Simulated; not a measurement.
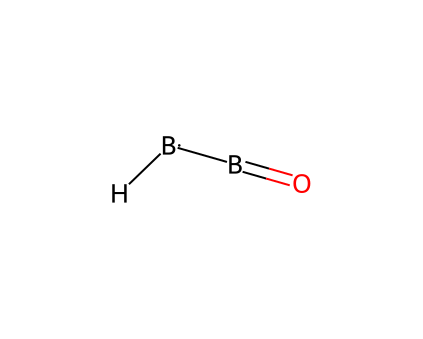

Figure made from data computed with an electronic-structure code.

2D structure. The species is neutral and a spin doublet.

> Write the SMILES.

[BH]B=O

> What is the molecular formula?

B2HO.

Timing: the PBE0-D4/def2-TZVP relaxation behind this (4 atoms in its input) needed 38 s (wall time) on 2 threads of Arm Neoverse V2. The host was shared, and the program was a development build.
